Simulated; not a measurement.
# N on Ta(110): change of the work function

Wanted: Δφ(θ) for N/Ta(110), starting from the hollow site.

Program: an electronic-structure code. Level of theory: plane-wave DFT, PBE, built-in PAW. Results are calculated unless marked as measured.

## 1. The starting structure

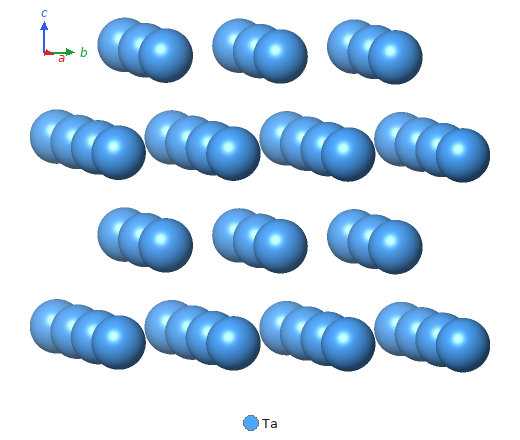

The starting structure, seen from the side, with the c axis up (tantalum blue). 3×3×1 cells are drawn. Some periodic images of atoms are drawn too.

The cell holds 4 atoms: 4 Ta. Its edges and angles: a = 2.867 Å, b = 2.867 Å, c = 25.022 Å, α = 90.0°, β = 90.0°, γ = 70.5°. Vacuum lies along c.

## 2. The clean slab

The bare slab comes first, as the zero from which every change is counted. The two lowest layers are held at bulk places and the upper ones relax. The dipole correction removes the false field that a one-sided slab makes across the periodic vacuum, so each face gets a flat vacuum level of its own.

Contents of input.yaml:

```yaml
crystal:
  lattice:
    - [2.3405234457, -1.655, 0.0]
    - [2.3405234457, 1.655, 0.0]
    - [0.0, 0.0, 25.0215703372]
  atoms:
    - { symbol: Ta, position: [0.0, 0.0, 0.3596896549] }
    - { symbol: Ta, position: [0.5, 0.5, 0.453229885] }
    - { symbol: Ta, position: [0.0, 0.0, 0.546770115] }
    - { symbol: Ta, position: [0.5, 0.5, 0.6403103451] }
kpoints:
  mp_grid: { grid: [12, 12, 1] }
hamiltonian:
  xc: pbe
scf:
  occupations: { method: fermi_dirac, width: 0.1 }
  convergence: { dr2_threshold: 1.0e-08 }
efield:
  axis: 3
  dipole_correction: true
  ramp_position: 0.97
  ramp_width: 0.06
relax:
  f_tol: 0.02
  max_steps: 60
  constraints: [{ sites: [0, 1] }]
output:
  write_potential: true
  write_density: true
  volumetric_format: npy
```

Started as:

```bash
dft run input.yaml --threads 4 --pin off --max-ram 6144MiB --backend cpu --events-out ev --progress --plain --runs-dir out
```

Numbers of over 12 decimals in the logs are rounded to 6 here.

Log:

```text
Engine: dft, x86_64-unknown-linux-gnu
Pseudopotentials: kind: paw
Pseudopotential: Ta, paw, valence charge 13, recommended cutoff 420 eV (normal), Ta.paw
Functional definition: PBE
  parameter kappa = 0.804
  parameter beta = 0.066725
  exchange = pbe_x(kappa = kappa, mu = beta*pi^2/3)
  correlation = pbe_c(beta = beta)
Crystal: 4 atoms, lattice volume = 193.845 Å³
Basis set: ecut = 420 eV, 3793 PW (Γ), exchange–correlation on 40×40×360 points (8 copies of the dense FFT grid, shifted against one another)
Bands: 32, of which v1, the nominal top of the filled ones, is band 26 counted from 1 (25 counted from 0)
Symmetry: 4 space group operations
k-points: 43 of 144
Non-local potential: Ta, projectors of the file, l = 0: 3, l = 1: 2, l = 2: 2, l = 3: 1
PAW form: soft (Blöchl's): semilocal exchange-correlation on the pseudo side does not see the compensation charge
PAW one-centre angular grid: Ta, 590 points (default); XC on 64 Gauss nodes
Initial density: superposition of atomic densities (neutral atoms: chi_scale 0, normalization atom), corrected by the library's trained network
Initial wavefunctions: pseudopotential atomic-orbital guess
Functional: x = pbe(κ = 0.804, μ = 0.219515), c = pbe(β = 0.066725)
SCF iter   1: F=—  HF=-39726.805781 eV  |F-HF|=—  |Δ(HF+E_count)|=         —  Δρ=5.76e-3  dr2=1.31e0  ethr=1.77e-3  p=0.000 e·Å  D=1.48e-13 V/Å  ΔV_dip=-0.00 eV  dr2_dipole=3.97e-7  V_vac-E_F(+/−)=4.99/4.99 eV  ⟨swp⟩=7.2  Hψ=6700  notcnv=0
efield: sawtooth ramp at fractional position 0.9700 (set: `efield.ramp_position`, or a place that a band, a saddle search or an elastic batch's reference lends), width 0.0600; the density the first Hamiltonian is built on has a dipole p = 0.000 e·Å; the dipole correction subtracts the counter field D = 1.48e-13 V/Å, which shifts the + side's vacuum level by -0.00 eV against the − side's; the planar-averaged density in the ramp window peaks in size at 1.7e-5 e/Å³
preconditioner: auto → LDOS  [metal: Δε(μ)=0.027 eV  Ē_g=3.845 eV  σ=0.100 eV  W_gap=0.07  n_scr=16 (ndim 8)  ℏωp=11.9 eV  f_vac=0.544  D(μ)=5.69/eV (n_scr^D=18)  β→1.0]
SCF iter   2: F=—  HF=-39726.762829 eV  |F-HF|=—  |Δ(HF+E_count)|=   4.30e-2  Δρ=1.63e-3  dr2=8.36e-3  ethr=1.77e-3  p=0.000 e·Å  D=1.67e-5 V/Å  ΔV_dip=-0.00 eV  dr2_dipole=3.15e-7  V_vac-E_F(+/−)=4.81/4.81 eV  ⟨swp⟩=1.4  Hψ=1741  notcnv=0
SCF iter   3: F=—  HF=-39726.763829 eV  |F-HF|=—  |Δ(HF+E_count)|=   9.99e-4  Δρ=5.10e-4  dr2=2.77e-3  ethr=1.61e-5  p=0.000 e·Å  D=3.06e-6 V/Å  ΔV_dip=-0.00 eV  dr2_dipole=3.36e-9  V_vac-E_F(+/−)=4.83/4.83 eV  ⟨swp⟩=2.9  Hψ=2823  notcnv=0
SCF iter   4: F=—  HF=-39726.763794 eV  |F-HF|=—  |Δ(HF+E_count)|=   3.53e-5  Δρ=1.73e-4  dr2=1.10e-4  ethr=5.34e-6  p=0.000 e·Å  D=2.16e-6 V/Å  ΔV_dip=-0.00 eV  dr2_dipole=3.47e-12  V_vac-E_F(+/−)=4.82/4.82 eV  ⟨swp⟩=2.3  Hψ=2226  notcnv=0
SCF iter   5: F=—  HF=-39726.763803 eV  |F-HF|=—  |Δ(HF+E_count)|=   9.70e-6  Δρ=5.33e-5  dr2=4.45e-6  ethr=2.12e-7  p=0.000 e·Å  D=1.35e-6 V/Å  ΔV_dip=-0.00 eV  dr2_dipole=4.13e-11  V_vac-E_F(+/−)=4.81/4.81 eV  ⟨swp⟩=2.5  Hψ=2216  notcnv=0
SCF iter   6: F=—  HF=-39726.763676 eV  |F-HF|=—  |Δ(HF+E_count)|=   1.27e-4  Δρ=2.05e-5  dr2=1.62e-6  ethr=8.57e-9  p=0.000 e·Å  D=6.92e-7 V/Å  ΔV_dip=-0.00 eV  dr2_dipole=3.70e-13  V_vac-E_F(+/−)=4.81/4.81 eV  ⟨swp⟩=2.7  Hψ=2519  notcnv=0
SCF iter   7: F=—  HF=-39726.763677 eV  |F-HF|=—  |Δ(HF+E_count)|=   4.16e-7  Δρ=5.04e-6  dr2=4.42e-8  ethr=3.12e-9  p=0.000 e·Å  D=3.02e-7 V/Å  ΔV_dip=-0.00 eV  dr2_dipole=2.41e-12  V_vac-E_F(+/−)=4.81/4.81 eV  ⟨swp⟩=2.7  Hψ=2586  notcnv=0
SCF iter   8: F=-39726.763677 eV  HF=-39726.763677 eV  |F-HF|=1.95e-8  |Δ(HF+E_count)|=   7.50e-8  Δρ=1.58e-6  dr2=3.85e-9  ethr=1.92e-11  p=0.000 e·Å  D=1.31e-7 V/Å  ΔV_dip=-0.00 eV  dr2_dipole=1.16e-13  V_vac-E_F(+/−)=4.81/4.81 eV  ⟨swp⟩=10.9  Hψ=10426  notcnv=0
SCF 1 converged in 8 iterations: F = -39726.763677 eV  dr2 = 3.85e-9
  greatest PAW one-centre occupation: 0.999 electrons in one spin orbital (limit 2), on the Ta atom at site 0 (counted from 0), in its partial waves of l = 0
relax step   1: F+E_penalty+E_count = -39726.76367691 eV  Δ(F+E_penalty+E_count) = +0.000e0 eV  max|allowed force component| = 4.148e-1 eV/Å  Δτ_max = 0.0000 Å  (8 SCF iters, accepted)
Initial density: handed on by an earlier stage of this run
Initial wavefunctions: those handed on with the density
iter 1 solved again at ethr=2.39e-3 eV; its pass at ethr=3.10e-3 eV (dr2=1.24e0 eV) is discarded
SCF iter   1: F=—  HF=-39726.839724 eV  |F-HF|=—  |Δ(HF+E_count)|=         —  Δρ=9.90e-3  dr2=1.15e0  ethr=2.39e-3  p=0.000 e·Å  D=1.07e-6 V/Å  ΔV_dip=-0.00 eV  dr2_dipole=5.18e-3  V_vac-E_F(+/−)=4.85/4.85 eV  ⟨swp⟩=1.1  Hψ=5524  notcnv=0
efield: sawtooth ramp at fractional position 0.9700 (set: `efield.ramp_position`, or a place that a band, a saddle search or an elastic batch's reference lends), width 0.0600; the density the first Hamiltonian is built on has a dipole p = 0.000 e·Å; the dipole correction subtracts the counter field D = 1.07e-6 V/Å, which shifts the + side's vacuum level by -0.00 eV against the − side's; the planar-averaged density in the ramp window peaks in size at 9.3e-6 e/Å³
preconditioner: auto → LDOS  [metal: Δε(μ)=0.002 eV  Ē_g=3.957 eV  σ=0.100 eV  W_gap=0.00  n_scr=16 (ndim 8)  ℏωp=11.9 eV  f_vac=0.555  D(μ)=5.52/eV (n_scr^D=18)  β→1.0]
SCF iter   2: F=—  HF=-39726.769061 eV  |F-HF|=—  |Δ(HF+E_count)|=   7.07e-2  Δρ=5.59e-3  dr2=2.66e-1  ethr=2.21e-3  p=0.012 e·Å  D=1.12e-2 V/Å  ΔV_dip=-0.28 eV  dr2_dipole=6.71e-3  V_vac-E_F(+/−)=4.53/4.81 eV  ⟨swp⟩=3.0  Hψ=2184  notcnv=0
SCF iter   3: F=—  HF=-39726.745759 eV  |F-HF|=—  |Δ(HF+E_count)|=   2.33e-2  Δρ=1.82e-3  dr2=2.99e-2  ethr=5.11e-4  p=0.006 e·Å  D=5.53e-3 V/Å  ΔV_dip=-0.14 eV  dr2_dipole=1.11e-3  V_vac-E_F(+/−)=4.69/4.83 eV  ⟨swp⟩=3.1  Hψ=2953  notcnv=0
SCF iter   4: F=—  HF=-39726.742034 eV  |F-HF|=—  |Δ(HF+E_count)|=   3.73e-3  Δρ=4.37e-4  dr2=8.85e-4  ethr=5.74e-5  p=0.006 e·Å  D=5.97e-3 V/Å  ΔV_dip=-0.15 eV  dr2_dipole=2.49e-5  V_vac-E_F(+/−)=4.67/4.82 eV  ⟨swp⟩=2.3  Hψ=2120  notcnv=0
SCF iter   5: F=—  HF=-39726.742230 eV  |F-HF|=—  |Δ(HF+E_count)|=   1.97e-4  Δρ=1.47e-4  dr2=1.02e-4  ethr=1.70e-6  p=0.006 e·Å  D=5.82e-3 V/Å  ΔV_dip=-0.15 eV  dr2_dipole=1.04e-5  V_vac-E_F(+/−)=4.68/4.82 eV  ⟨swp⟩=2.2  Hψ=2055  notcnv=0
SCF iter   6: F=—  HF=-39726.742258 eV  |F-HF|=—  |Δ(HF+E_count)|=   2.78e-5  Δρ=4.67e-5  dr2=2.46e-5  ethr=1.96e-7  p=0.006 e·Å  D=5.53e-3 V/Å  ΔV_dip=-0.14 eV  dr2_dipole=6.37e-6  V_vac-E_F(+/−)=4.68/4.82 eV  ⟨swp⟩=2.4  Hψ=2093  notcnv=0
SCF iter   7: F=—  HF=-39726.742249 eV  |F-HF|=—  |Δ(HF+E_count)|=   9.06e-6  Δρ=1.67e-5  dr2=2.37e-6  ethr=4.73e-8  p=0.006 e·Å  D=5.42e-3 V/Å  ΔV_dip=-0.14 eV  dr2_dipole=1.75e-8  V_vac-E_F(+/−)=4.69/4.82 eV  ⟨swp⟩=2.3  Hψ=1815  notcnv=0
SCF iter   8: F=—  HF=-39726.742124 eV  |F-HF|=—  |Δ(HF+E_count)|=   1.25e-4  Δρ=4.56e-6  dr2=6.53e-8  ethr=4.55e-9  p=0.006 e·Å  D=5.34e-3 V/Å  ΔV_dip=-0.13 eV  dr2_dipole=2.51e-9  V_vac-E_F(+/−)=4.69/4.82 eV  ⟨swp⟩=2.0  Hψ=1829  notcnv=0
SCF iter   9: F=—  HF=-39726.742124 eV  |F-HF|=—  |Δ(HF+E_count)|=   6.06e-8  Δρ=1.58e-6  dr2=1.94e-8  ethr=1.92e-11  p=0.006 e·Å  D=5.32e-3 V/Å  ΔV_dip=-0.13 eV  dr2_dipole=5.13e-9  V_vac-E_F(+/−)=4.69/4.82 eV  ⟨swp⟩=11.3  Hψ=10969  notcnv=0
SCF iter  10: F=-39726.742124 eV  HF=-39726.742124 eV  |F-HF|=1.83e-9  |Δ(HF+E_count)|=   1.36e-8  Δρ=5.89e-7  dr2=1.35e-9  ethr=1.92e-11  p=0.006 e·Å  D=5.31e-3 V/Å  ΔV_dip=-0.13 eV  dr2_dipole=4.45e-10  V_vac-E_F(+/−)=4.69/4.82 eV  ⟨swp⟩=10.0  Hψ=9397  notcnv=0
SCF 2 converged in 10 iterations: F = -39726.742124 eV  dr2 = 1.35e-9
  greatest PAW one-centre occupation: 1.000 electrons in one spin orbital (limit 2), on the Ta atom at site 3 (counted from 0), in its partial waves of l = 0
relax step   2: F+E_penalty+E_count = -39726.74212440 eV  Δ(F+E_penalty+E_count) = +2.155e-2 eV  max|allowed force component| = 7.793e-1 eV/Å  Δτ_max = 0.1926 Å  (10 SCF iters, rejected (line search))
iter 1 solved again at ethr=8.38e-4 eV; its pass at ethr=3.10e-3 eV (dr2=4.36e-1 eV) is discarded
SCF iter   1: F=—  HF=-39726.815846 eV  |F-HF|=—  |Δ(HF+E_count)|=         —  Δρ=5.63e-3  dr2=4.24e-1  ethr=8.38e-4  p=0.006 e·Å  D=5.31e-3 V/Å  ΔV_dip=-0.13 eV  dr2_dipole=4.73e-3  V_vac-E_F(+/−)=4.67/4.80 eV  ⟨swp⟩=1.2  Hψ=4821  notcnv=0
efield: sawtooth ramp at fractional position 0.9700 (set: `efield.ramp_position`, or a place that a band, a saddle search or an elastic batch's reference lends), width 0.0600; the density the first Hamiltonian is built on has a dipole p = 0.006 e·Å; the dipole correction subtracts the counter field D = 5.31e-3 V/Å, which shifts the + side's vacuum level by -0.13 eV against the − side's; the planar-averaged density in the ramp window peaks in size at 5.6e-6 e/Å³
preconditioner: auto → LDOS  [metal: Δε(μ)=0.011 eV  Ē_g=3.847 eV  σ=0.100 eV  W_gap=0.03  n_scr=16 (ndim 8)  ℏωp=11.9 eV  f_vac=0.548  D(μ)=5.97/eV (n_scr^D=30)  β→1.0]
SCF iter   2: F=—  HF=-39726.790123 eV  |F-HF|=—  |Δ(HF+E_count)|=   2.57e-2  Δρ=3.00e-3  dr2=5.27e-2  ethr=8.15e-4  p=-0.002 e·Å  D=-1.66e-3 V/Å  ΔV_dip=0.04 eV  dr2_dipole=2.68e-3  V_vac-E_F(+/−)=4.86/4.82 eV  ⟨swp⟩=2.7  Hψ=2118  notcnv=0
SCF iter   3: F=—  HF=-39726.784844 eV  |F-HF|=—  |Δ(HF+E_count)|=   5.28e-3  Δρ=1.14e-3  dr2=1.41e-2  ethr=1.01e-4  p=0.002 e·Å  D=2.13e-3 V/Å  ΔV_dip=-0.05 eV  dr2_dipole=1.26e-3  V_vac-E_F(+/−)=4.77/4.82 eV  ⟨swp⟩=2.8  Hψ=2591  notcnv=0
SCF iter   4: F=—  HF=-39726.783327 eV  |F-HF|=—  |Δ(HF+E_count)|=   1.52e-3  Δρ=3.41e-4  dr2=1.45e-3  ethr=2.72e-5  p=0.002 e·Å  D=1.77e-3 V/Å  ΔV_dip=-0.04 eV  dr2_dipole=2.49e-4  V_vac-E_F(+/−)=4.77/4.82 eV  ⟨swp⟩=2.0  Hψ=1772  notcnv=0
SCF iter   5: F=—  HF=-39726.783267 eV  |F-HF|=—  |Δ(HF+E_count)|=   6.02e-5  Δρ=1.01e-4  dr2=7.32e-5  ethr=2.78e-6  p=0.002 e·Å  D=1.73e-3 V/Å  ΔV_dip=-0.04 eV  dr2_dipole=4.36e-6  V_vac-E_F(+/−)=4.77/4.82 eV  ⟨swp⟩=2.1  Hψ=1774  notcnv=0
SCF iter   6: F=—  HF=-39726.783246 eV  |F-HF|=—  |Δ(HF+E_count)|=   2.06e-5  Δρ=2.91e-5  dr2=2.16e-6  ethr=1.41e-7  p=0.002 e·Å  D=1.85e-3 V/Å  ΔV_dip=-0.05 eV  dr2_dipole=9.83e-8  V_vac-E_F(+/−)=4.77/4.82 eV  ⟨swp⟩=2.8  Hψ=2503  notcnv=0
SCF iter   7: F=—  HF=-39726.783127 eV  |F-HF|=—  |Δ(HF+E_count)|=   1.19e-4  Δρ=1.01e-5  dr2=3.49e-7  ethr=4.15e-9  p=0.002 e·Å  D=1.92e-3 V/Å  ΔV_dip=-0.05 eV  dr2_dipole=1.10e-8  V_vac-E_F(+/−)=4.77/4.82 eV  ⟨swp⟩=2.3  Hψ=2302  notcnv=0
SCF iter   8: F=—  HF=-39726.783127 eV  |F-HF|=—  |Δ(HF+E_count)|=   2.34e-7  Δρ=2.98e-6  dr2=4.09e-8  ethr=6.70e-10  p=0.002 e·Å  D=1.98e-3 V/Å  ΔV_dip=-0.05 eV  dr2_dipole=1.03e-10  V_vac-E_F(+/−)=4.77/4.82 eV  ⟨swp⟩=2.3  Hψ=2070  notcnv=0
SCF iter   9: F=-39726.783127 eV  HF=-39726.783127 eV  |F-HF|=3.33e-9  |Δ(HF+E_count)|=   3.84e-8  Δρ=1.03e-6  dr2=5.51e-9  ethr=1.92e-11  p=0.002 e·Å  D=1.99e-3 V/Å  ΔV_dip=-0.05 eV  dr2_dipole=6.08e-10  V_vac-E_F(+/−)=4.77/4.82 eV  ⟨swp⟩=10.8  Hψ=10451  notcnv=0
SCF 3 converged in 9 iterations: F = -39726.783127 eV  dr2 = 5.51e-9
relax step   3: F+E_penalty+E_count = -39726.78312741 eV  Δ(F+E_penalty+E_count) = -1.945e-2 eV  max|allowed force component| = 1.779e-2 eV/Å  Δτ_max = 0.0888 Å  (9 SCF iters, accepted)
NSCF: frozen V_eff on 43 k-points
the band table was solved once a step of the walk had ended and its energy, with any forces and stress, was formed, with the checks that follow a solve (7261 applications of the Hamiltonian). They found nothing against the state; the energy, forces and stress were not computed again (output.eigenvalues in the input reference)
WARN: The output density's exchange-correlation potential varies sharply where the density is thin. Do not read a vacuum level from v_tot or v_xc, or from such a field of the output density. On a cell that repeats whose density bears no net charge and no dipole along the vacuum's axis use v_es (v_loc + v_h of the components); under efield.dipole_correction with no amplitude use v_es + v_field, which holds any externa [...]
SCF converged after 9 iterations
Free energy (F): -39726.783127 eV
Harris-Foulkes:  -39726.783127 eV  (|F-HF|=3.33e-9)
Internal energy: -39726.594280 eV  (E = F + TS)
E sigma→0 (E₀):  -39726.688704 eV
Entropy (-TS):   -0.188848 eV (-47.212 meV/atom)
Fermi energy:    4.106388 eV
Dipole field:    D = 0.002028 V/Å  (p = 0.002172 e·Å, saw-weighted, corrected)
Work function:   Φ+ = 4.7668 eV   Φ− = 4.8176 eV
Levels:          The Fermi level and band energies are counted from a zero that moves with the ramp; work functions are not
--- Per-component energies (eV) ---
  E_band       = -1175.816872
  E_kinetic    = 1457.922002
  E_local      = -55624.544053  (includes V_loc(G=0)·N_el)
  E_nonlocal   = 59.651063
  E_hartree    = 27096.645873
  E_xc         = -870.143283
  E_vxc        = -811.251715  (∫ρ·V_xc dr)
  E_paw        = -33585.914433  (= ΣΔE_a)
  E_vpaw       = -450.895849  (= ΣTr[D̂ρ^β])
  E_aug_tail   = 0.000571  (compensation charges beyond the density's cutoff)
  E_efield     = 0.000002  (sawtooth field / dipole correction)
  E_vefield    = 0.002281  (∫n·V_field dr)
  E_ewald      = 21739.787978
  E_smearing   = -0.188848  (= −TS)
  E_closure    = 0.000000  (closes the sum)
  Σ components = -39726.783127   (vs F -39726.783127, Δ=0.00e0)
--- Forces (eV/Å), atoms counted from 1 ---
  atom   1  Ta     0.00000000     0.00000000     0.43128874
  atom   2  Ta     0.00000000     0.00000000    -0.43322346
  atom   3  Ta     0.00000000     0.00000000    -0.01585237
  atom   4  Ta     0.00000000     0.00000000     0.01778524
  max |Σ_I F_I| component: 1.84e-6 eV/Å
--- Band table (eV; the first three rows and the last of 43) ---
  k-point 0: bands = [... 22 lower, 3.5859, 3.8018, 3.9092, 4.4738, 4.5203, 4.6621, 5.1191, 5.3470, ... 2 higher]
  k-point 1: bands = [... 22 lower, 3.5025, 3.7840, 3.9078, 4.2606, 4.4534, 4.7338, 5.0508, 5.2065, ... 2 higher]
  k-point 2: bands = [... 22 lower, 3.3305, 3.6231, 3.8165, 3.9022, 4.1304, 4.4107, 5.2264, 5.4658, ... 2 higher]
  k-point 42: bands = [... 22 lower, 2.9030, 3.3565, 4.2352, 5.6752, 5.9858, 6.4812, 6.5254, 6.5718, ... 2 higher]
--- Relaxed structure (3 steps of the walk, 2 accepted, 0 SCFs on fresh bases) ---
  F+E_penalty+E_count = -39726.78312741 eV   max|allowed force component| = 1.779e-2 eV/Å
  atoms:
    - { symbol: Ta, position: [0.0, 0.0, 0.3596896549] }
    - { symbol: Ta, position: [0.5, 0.5, 0.453230] }
    - { symbol: Ta, position: [0.0, 0.0, 0.546866] }
    - { symbol: Ta, position: [0.5, 0.5, 0.636762] }
```

Wall time 11 s (4 threads of INTEL XEON PLATINUM 8581C at 2.10GHz (Emerald Rapids), shared host); peak memory 0.63 GiB.

Step by step:

```csv
step,energy less that of the first step (eV),largest force component (eV/Å)
1,0.0000,0.4148
2,0.0216,0.7793
3,-0.0194,0.0178
```

Relaxation step 2 was tried and not accepted.

Forces are held to the 4 operations that the run works with; a distortion that breaks them can't arise in this run.

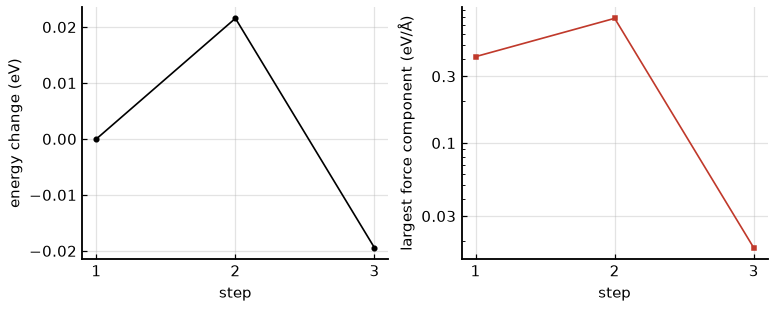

Energy and largest force along the relaxation.

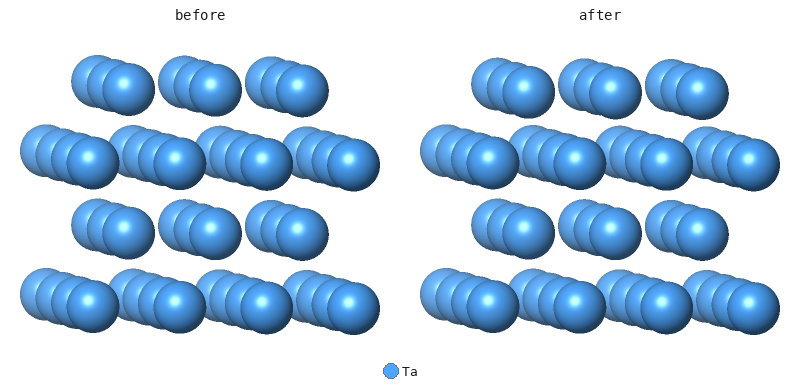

The structure before and after the relaxation, drawn at the same scale.

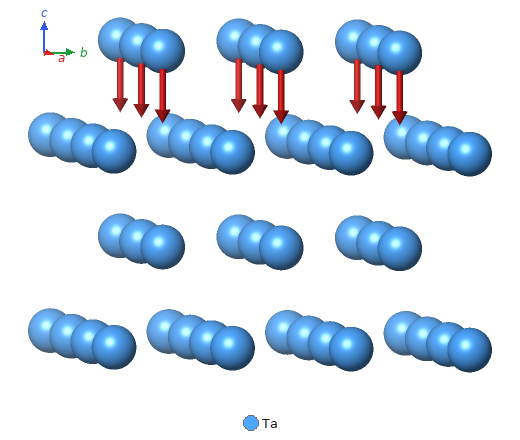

Displacements in the relaxation, exaggerated; the longest in the cell stands for 0.09 Å. 3×3×1 cells are drawn. Some periodic images of atoms are drawn too.

The atoms that moved most (Å):

```csv
atom,dx,dy,dz,length
Ta4,0.000,0.000,-0.089,0.089
```

The relaxed structure:

```xyz
4
Lattice="2.3405 -1.6550 0.0000 2.3405 1.6550 0.0000 0.0000 0.0000 25.0216" Properties=species:S:1:pos:R:3
Ta    0.0000    0.0000    9.0000
Ta    2.3405    0.0000   11.3405
Ta    0.0000    0.0000   13.6834
Ta    2.3405    0.0000   15.9328
```

This step gave:

* energy at zero smearing: -39726.6887 eV
* work function, upper face: 4.767 eV
* work function, lower face: 4.818 eV
* dipole along the normal: 0.002172 e·Å
* step between the vacuum levels: -0.05074 eV

Running mean over 2.341 Å of the planar mean; the ramp of the sawtooth is left out. Electron's electrostatic potential energy less the Fermi level against z:

```csv
z (Å),electron's electrostatic potential energy less the Fermi level (eV)
4,4.82
6,4.62
8,-5.19
10,-10.0
12,-9.96
14,-10.3
16,-10.1
18,3.18
20,4.75
```

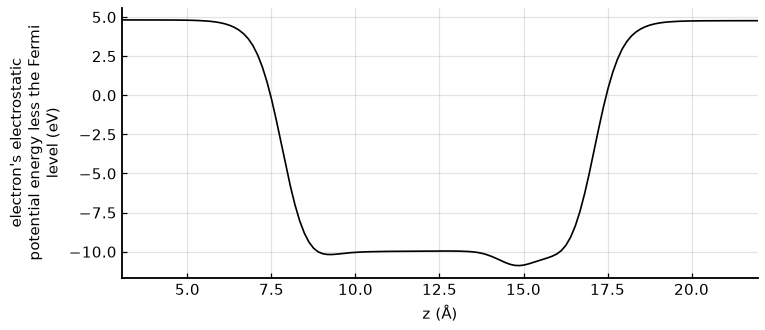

Electron's electrostatic potential energy less the Fermi level, plotted against z.

The relaxation took 3 steps and lowered the energy by 0.019 eV; the largest force on the free atoms ends at 0.018 eV/Å.

The work function of the upper face is 4.77 eV.

[end of part 1 of 3]

[Logs are printed without paths, hosts, clocks, repeated set-up lines and the standing remarks that a program may print on its own settings, such as how far it seeks lower states.]

[Hosts, paths, dates, database ids (printed as entryN), source tags and the programs' standing remarks are cut or masked in the printed files.]

[Maps of the electrostatic potential energy from the program leave out the sawtooth potential of an applied field or a dipole correction, so their vacuum need not be flat; planar profiles and work functions include it.]
